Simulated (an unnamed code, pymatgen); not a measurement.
# Powder patterns of Ni3SnAs with pymatgen

Aim: the powder lines of Ni3SnAs, from the structure by a short script. The structure is made up (other elements in a known structure type) and was relaxed with DFT (PBEsol) in that symmetry; it need not be stable.

Library: pymatgen 2026.9.24; kinematic powder X-ray diffraction, neutral independent atoms without anomalous dispersion, Lorentz-polarisation factor of an unpolarised beam without monochromator. For the neutron runs: kinematic powder neutron diffraction, constant wavelength, bound coherent scattering lengths of natural elements, Lorentz factor 1/(sin² θ cos θ), nuclear scattering alone.

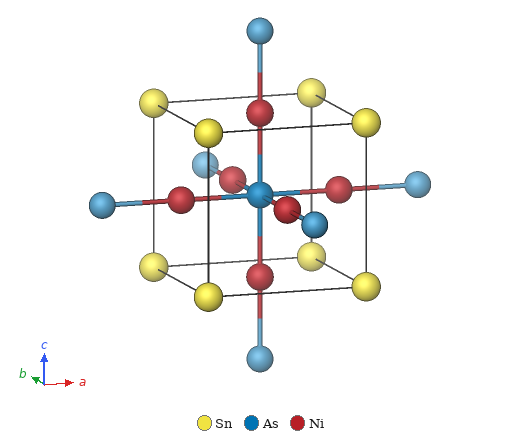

The cell (tin yellow, arsenic blue, nickel red).

## Run 1: Ag Kα (mean) X-rays, λ = 0.560885 Å

Contents of sample.cif:

```cif
data_sample
_cell_length_a 4.33639
_cell_length_b 4.33639
_cell_length_c 4.33639
_cell_angle_alpha 90.0000
_cell_angle_beta 90.0000
_cell_angle_gamma 90.0000
_space_group_name_H-M_alt 'Pm-3m'
_space_group_IT_number 221
loop_
_space_group_symop_operation_xyz
  'x,y,z'
  '-x,-y,-z'
  '-y,x,z'
  'y,-x,-z'
  '-x,-y,z'
  'x,y,-z'
  'y,-x,z'
  '-y,x,-z'
  'x,-y,-z'
  '-x,y,z'
  '-y,-x,-z'
  'y,x,z'
  '-x,y,-z'
  'x,-y,z'
  'y,x,-z'
  '-y,-x,z'
  'z,x,y'
  '-z,-x,-y'
  'z,-y,x'
  '-z,y,-x'
  'z,-x,-y'
  '-z,x,y'
  'z,y,-x'
  '-z,-y,x'
  '-z,x,-y'
  'z,-x,y'
  '-z,-y,-x'
  'z,y,x'
  '-z,-x,y'
  'z,x,-y'
  '-z,y,x'
  'z,-y,-x'
  'y,z,x'
  '-y,-z,-x'
  'x,z,-y'
  '-x,-z,y'
  '-y,z,-x'
  'y,-z,x'
  '-x,z,y'
  'x,-z,-y'
  '-y,-z,x'
  'y,z,-x'
  '-x,-z,-y'
  'x,z,y'
  'y,-z,-x'
  '-y,z,x'
  'x,-z,y'
  '-x,z,-y'
loop_
_atom_site_label
_atom_site_type_symbol
_atom_site_fract_x
_atom_site_fract_y
_atom_site_fract_z
_atom_site_occupancy
  Sn1 Sn 0.000000 0.000000 0.000000 1
  As1 As 0.500000 0.500000 0.500000 1
  Ni1 Ni 0.500000 0.500000 0.000000 1
```

Contents of run.py:

```python
from pymatgen.analysis.diffraction.xrd import ATOMIC_SCATTERING_PARAMS, XRDCalculator
from pymatgen.core import Structure

# the library's third Sn coefficient (2.118) makes f(Sn) 14 % too large; refitted to Waasmaier-Kirfel values
ATOMIC_SCATTERING_PARAMS["Sn"][2][0] = 2.78
s = Structure.from_file("sample.cif")
print(s.composition.formula, "|", len(s), "sites | density %.3f g/cm^3" % s.density)
calc = XRDCalculator(wavelength="AgKa", debye_waller_factors={"Sn": 1.14, "As": 1.35, "Ni": 1.22})
pat = calc.get_pattern(s, two_theta_range=(1, 40))
rows = sorted(zip(pat.y, pat.x, pat.d_hkls, pat.hkls), key=lambda r: -r[0])[:25]
print("the strongest lines\n     I   2theta       d  hkl")
for i, tt, d, hkls in rows:
    print("%6.1f %8.3f %7.4f  " % (i, tt, d) + " ".join("(" + " ".join(map(str, h["hkl"])) + ")x%d" % h["multiplicity"] for h in hkls))
```

```console
$ python run.py
```

```text
Ni3 Sn1 As1 | 5 sites | density 7.529 g/cm^3
the strongest lines
     I   2theta       d  hkl
 100.0   14.863  2.1682  (2 0 0)x6
  75.1   12.863  2.5036  (1 1 1)x8
  62.9   21.080  1.5331  (2 2 0)x12
  58.8   10.495  3.0663  (1 1 0)x12
  24.6   24.771  1.3075  (3 1 1)x24
  24.1   18.230  1.7703  (2 1 1)x24
  19.0   25.892  1.2518  (2 2 2)x8
  17.3   33.623  0.9696  (4 2 0)x24
  10.5   36.942  0.8852  (4 2 2)x24
  10.5   28.007  1.1589  (3 2 1)x48
  10.0   23.602  1.3713  (3 1 0)x24
   7.5   29.984  1.0841  (4 0 0)x6
   7.1   32.747  0.9948  (3 3 1)x24
   4.5   31.850  1.0221  (3 3 0)x12 (4 1 1)x24
   3.6   39.272  0.8345  (3 3 3)x8 (5 1 1)x24
   3.6   38.509  0.8504  (5 1 0)x24 (4 3 1)x48
   2.5    7.416  4.3364  (1 0 0)x6
   1.9   35.316  0.9245  (3 3 2)x24
   0.9   16.629  1.9393  (2 1 0)x24
   0.3   22.374  1.4455  (2 2 1)x24 (3 0 0)x6
   0.1   26.968  1.2027  (3 2 0)x24
   0.1   30.930  1.0517  (4 1 0)x24 (3 2 2)x24
   0.0   34.479  0.9463  (4 2 1)x48
   0.0   37.732  0.8673  (5 0 0)x6 (4 3 0)x24
```

It took 1.2 s on 4 threads of Arm Neoverse V2, on a shared host, peak memory 0.16 GiB.

24 lines are printed; the strongest is 200 at 14.86° (d = 2.168 Å).

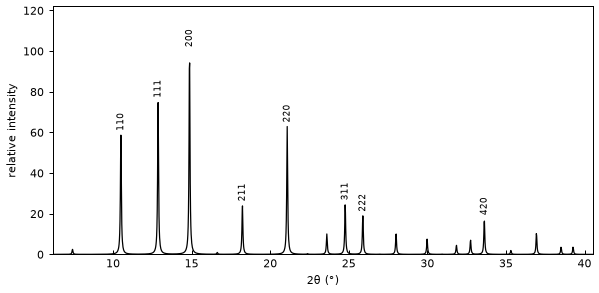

## Run 2: neutrons of λ = 1.622 Å

run.py:

```python
from pymatgen.analysis.diffraction.neutron import NDCalculator
from pymatgen.io.cif import CifParser

s = CifParser("sample.cif", occupancy_tolerance=1.01).parse_structures(primitive=False)[0]
print(s.composition.formula, "|", len(s), "sites | density %.3f g/cm^3" % s.density)
calc = NDCalculator(wavelength=1.622)
pat = calc.get_pattern(s, two_theta_range=(0, 80))
print("two_theta,d_spacing,intensity,reflections")
for tt, d, i, hkls in zip(pat.x, pat.d_hkls, pat.y, pat.hkls):
    if i < 0.5:
        continue
    print(f"{tt:.3f},{d:.4f},{i:.2f}," + " ".join("(" + " ".join(map(str, h["hkl"])) + ")x%d" % h["multiplicity"] for h in hkls))
```

```console
$ python run.py
```

```text
Ni3 Sn1 As1 | 5 sites | density 7.529 g/cm^3
two_theta,d_spacing,intensity,reflections
21.558,4.3364,20.54,(1 0 0)x6
30.673,3.0663,1.16,(1 1 0)x12
37.802,2.5036,77.89,(1 1 1)x8
43.930,2.1682,91.51,(2 0 0)x6
49.441,1.9393,17.77,(2 1 0)x24
54.530,1.7703,0.84,(2 1 1)x24
63.873,1.5331,100.00,(2 2 0)x12
68.259,1.4455,13.54,(2 2 1)x24 (3 0 0)x6
72.515,1.3713,0.55,(3 1 0)x24
76.673,1.3075,76.87,(3 1 1)x24
```

Time and hardware: 1.2 s on 4 threads of Arm Neoverse V2, on a shared host, peak memory 0.16 GiB.

10 lines are printed; the strongest is 220 at 63.87° (d = 1.533 Å).

## Run 3: Co Kα (mean) X-rays, λ = 1.79026 Å

File POSCAR:

```
sample
1.0
    4.3363857100     0.0000000000     0.0000000000
    0.0000000000     4.3363857100     0.0000000000
    0.0000000000     0.0000000000     4.3363857100
Sn As Ni
1 1 3
Direct
0.00000000 0.00000000 0.00000000
0.50000000 0.50000000 0.50000000
0.50000000 0.50000000 0.00000000
0.50000000 0.00000000 0.50000000
0.00000000 0.50000000 0.50000000
```

File run.py:

```python
from pymatgen.analysis.diffraction.xrd import ATOMIC_SCATTERING_PARAMS, XRDCalculator
from pymatgen.core import Structure

# the library's third Sn coefficient (2.118) makes f(Sn) 14 % too large; refitted to Waasmaier-Kirfel values
ATOMIC_SCATTERING_PARAMS["Sn"][2][0] = 2.78
s = Structure.from_file("POSCAR")
print(s.composition.formula, "|", len(s), "sites | density %.3f g/cm^3" % s.density)
calc = XRDCalculator(wavelength="CoKa", debye_waller_factors={"Sn": 0.59, "As": 0.61, "Ni": 0.56})
pat = calc.get_pattern(s, two_theta_range=(0, 120))
print("two_theta,d_spacing,intensity,reflections")
for tt, d, i, hkls in zip(pat.x, pat.d_hkls, pat.y, pat.hkls):
    if i < 2:
        continue
    print(f"{tt:.3f},{d:.4f},{i:.2f}," + " ".join("(" + " ".join(map(str, h["hkl"])) + ")x%d" % h["multiplicity"] for h in hkls))
```

```console
$ python run.py
```

```text
Ni3 Sn1 As1 | 5 sites | density 7.529 g/cm^3
two_theta,d_spacing,intensity,reflections
23.826,4.3364,2.88,(1 0 0)x6
33.947,3.0663,62.76,(1 1 0)x12
41.898,2.5036,77.18,(1 1 1)x8
48.767,2.1682,100.00,(2 0 0)x6
60.747,1.7703,22.93,(2 1 1)x24
71.444,1.5331,59.47,(2 2 0)x12
81.501,1.3713,9.81,(3 1 0)x24
86.413,1.3075,24.81,(3 1 1)x24
91.298,1.2518,20.77,(2 2 2)x8
101.133,1.1589,13.50,(3 2 1)x48
111.317,1.0841,12.66,(4 0 0)x6
```

Time and hardware: 1.3 s on 4 threads of Arm Neoverse V2 (shared host), peak memory 0.16 GiB.

11 lines are printed; the strongest is 200 at 48.77° (d = 2.168 Å).

## Run 4

File run.py:

```python
from pymatgen.analysis.diffraction.xrd import ATOMIC_SCATTERING_PARAMS, XRDCalculator
from pymatgen.core import Lattice, Structure

# the library's third Sn coefficient (2.118) makes f(Sn) 14 % too large; refitted to Waasmaier-Kirfel values
ATOMIC_SCATTERING_PARAMS["Sn"][2][0] = 2.78
s = Structure.from_spacegroup(
    "Pm-3m", Lattice.cubic(4.33639),
    ["Sn", "As", "Ni"],
    [[0, 0, 0],
     [0.5, 0.5, 0.5],
     [0.5, 0.5, 0]], tol=1e-3)
print(s.composition.formula, "|", len(s), "sites | density %.3f g/cm^3" % s.density)
calc = XRDCalculator(wavelength=8.048)
pat = calc.get_pattern(s, two_theta_range=(5, 90))
print("2theta      d       I   hkl x multiplicity")
for tt, d, i, hkls in zip(pat.x, pat.d_hkls, pat.y, pat.hkls):
    if i >= 0.1:
        print("%7.3f %7.4f %7.2f  " % (tt, d, i) + " ".join("(" + " ".join(map(str, h["hkl"])) + ")x%d" % h["multiplicity"] for h in hkls))
```

```console
$ python run.py
```

```text
Ni3 Sn1 As1 | 5 sites | density 7.529 g/cm^3
ValueError: not enough values to unpack (expected 3, got 0)
```

Time and hardware: 1.1 s on 4 threads of Arm Neoverse V2, on a shared host, peak memory 0.17 GiB.

What went wrong?

The fault: photon energy in keV typed as the wavelength. 8.048 keV is λ = 12.398/8.048 = 1.5406 Å. At λ = 8.048 Å only planes with d > λ/2 = 4.02 Å can diffract. This output isn't the pattern of the compound under the conditions meant.

**Reading.** The cell of run 1 is cubic, Pm-3m. In the true structure no condition holds for general hkl: the lattice is primitive. The space group sets no further condition on zones or rows. Absences alone leave P23, Pm-3, P432, P-43m and Pm-3m; intensities must choose among them.

[Logs are printed without paths, hosts, clocks, repeated set-up lines and the standing remarks that a program may print on its own settings, such as how far it seeks lower states.]

[A formula made up here can match a known compound.]
